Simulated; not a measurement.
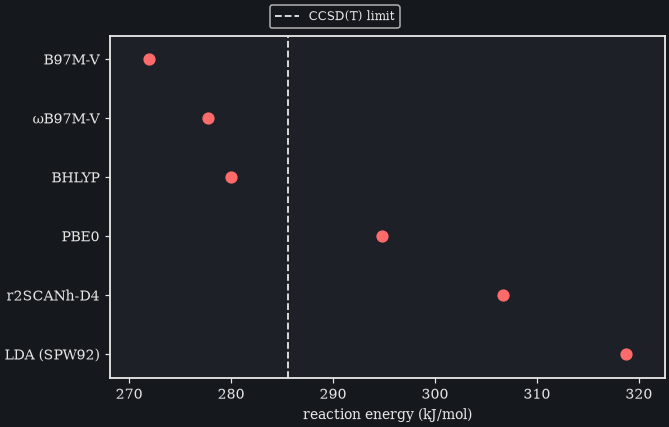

Electronic reaction energy of SnSiH₃F₃ ([F][Sn]([F])([F])[SiH3]) → SnHF₃ ([F][SnH]([F])[F]) + SiH₂ ([SiH2]) [singlet] (SMILES in brackets) at several levels (functionals in def2-TZVPP unless a basis is named), isolated molecules at PBE0-D4 triple-zeta geometries, minima by their frequencies, no zero-point or thermal terms. The line is frozen-core CCSD(T) at the basis limit (MP2 extrapolated from triple and quadruple zeta, plus CCSD(T) less MP2 in a smaller set). No dispersion term is added to BHLYP and PBE0. Core potentials past Kr. The limit lies 12.4 kJ/mol from CCSD(T)/def2-TZVPP, so the line itself is uncertain by a part of that.

What range do the values span, the line included?

Answer. From 271.9 kJ/mol (B97M-V) to 318.8 kJ/mol (LDA (SPW92)).

Give the values.

Answer.
```tsv
level	kJ/mol	less CCSD(T) limit
B97M-V	271.9	−13.7
ωB97M-V	277.7	−7.9
BHLYP	280.0	−5.6
PBE0	294.8	9.2
r2SCANh-D4	306.7	21.1
LDA (SPW92)	318.8	33.2
CCSD(T) limit	285.6	0.0
```

Known limits of this run: outer-core shells are correlated without core-valence functions, which makes the correlated values less sure; spin-orbit coupling is left out, and with Sn it can shift these values.
